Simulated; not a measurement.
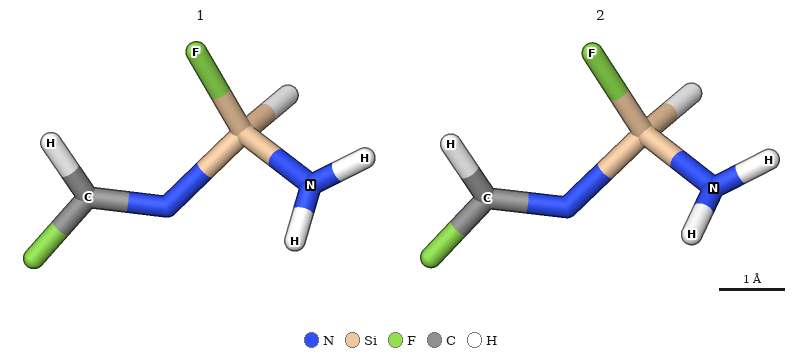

Two geometries of CH4F2N2Si, drawn at one scale. One is the start of a relaxation, the other its converged end. A stick model, seen at a tilt.

Level of theory: RKS PBE0-D4/def2-TZVP. Set-up: force threshold 0.005 eV/Å; at most 150 steps.

Question: Which of the two is the end point?

Answer: Structure 1 is the relaxed one. The start comes from PBE-D4/def2-SVP. The largest move after the best rigid fit is that of an H atom, 0.19 Å. By element the largest moves are H 0.19 Å, N 0.07 Å, F 0.07 Å, C 0.03 Å, Si 0.02 Å. Some distances before and after: F–Si 1.654 → 1.606 Å, N–Si 1.749 → 1.722 Å, N–Si 1.713 → 1.686 Å, C–H 1.114 → 1.094 Å. Bond angles that change, for instance: Si–N–H 121.4° → 123.7°. After 11 accepted moves (13 points after the start) the energy has fallen by 0.093 eV. The largest force component goes from 0.92 to 0.0035 eV/Å. The line search rejected the trial steps at points 4, 12 of the run, counted from 0.

The PBE0-D4/def2-TZVP relaxation behind this (10 atoms in its input) needed 27 s of wall time on 4 threads of Intel Xeon 6975P-C. Command: `dft run in.yaml --threads 4 --pin off --events-out ev --progress --plain --max-ram 10444MiB`. The host was shared, and the program was a development build.
